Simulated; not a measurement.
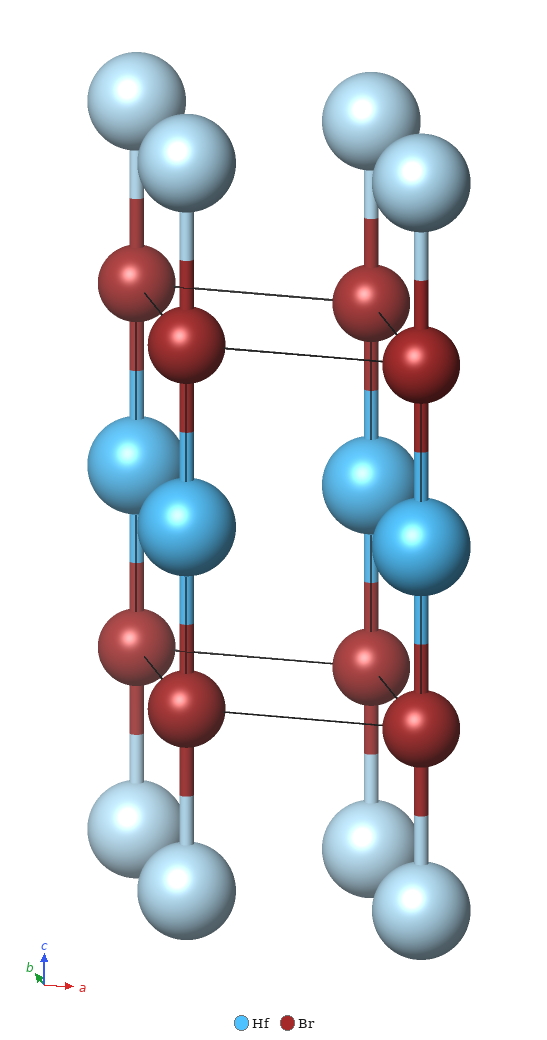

This ball-and-stick model is shown slightly off an axis. The frame is the conventional unit cell; atoms at its boundary are shown with their periodic copies. The bonded neighbours beyond the faces are included, in fainter colours. Cell: a = 3.38 Å, b = 3.38 Å, c = 5.15 Å, α = 90.00°, β = 90.00°, γ = 120.00°.

The structure was taken from a random cell made by a generator, so it need not be a real form of the compound. Earlier steps of the study, as a rule a relaxation of our own, may have changed the cell and positions, so they can lie some per cent off the listed ones. An electronic-structure calculation with the program was run on it.

Characterise what is shown.

Composition: HfBr. Space group P6/mmm (No. 191), lattice primitive hexagonal. Cell content: 1 Hf, 1 Br, that is 1 formula unit. Hf sits among two Br in a linear arrangement at about 2.6 Å. The neighbours of Br are two Hf in a linear arrangement at about 2.6 Å. Not all metal-metal contacts are counted. The bonds build HfBr chains along [001].

All computed values are from DFT PBE, scalar-relativistic, plane waves, PAW. Settings: plane waves up to 420 eV, k-point mesh 18×18×12, Gaussian smearing of 0.1 eV, no spin polarisation.

What does the calculation say: metal or gapped?

A metal: bands cross the Fermi level.

Predict the Bader charges.

Hf +0.68 e; Br -0.68 e.

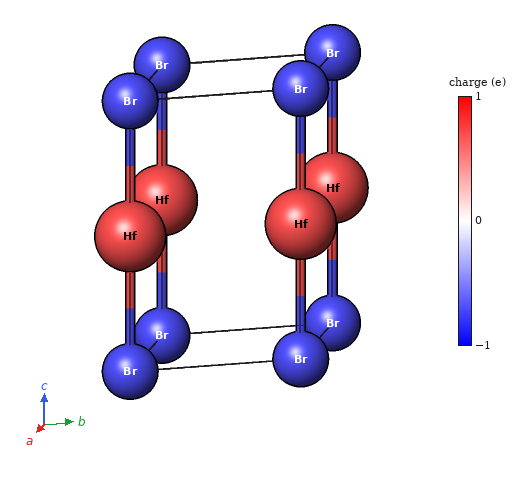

The atoms coloured by those charges. The run's cell of 2 atoms is drawn.

Does the calculation find this structure at rest?

Yes. All forces vanish to within 0.01 eV/Å. The pressure is 0.0 GPa, close to zero.

Cost: the PBE single point behind this (2 atoms in its input) took 40 s on one thread of Arm Neoverse V2, with a peak memory of 0.57 GiB. Launch command: `dft run input.yaml --threads 1 --pin off --max-ram 2560MiB --backend cpu --events-out ev --progress --plain --runs-dir out`. The host was shared, so the time is rough. The program was a development build.
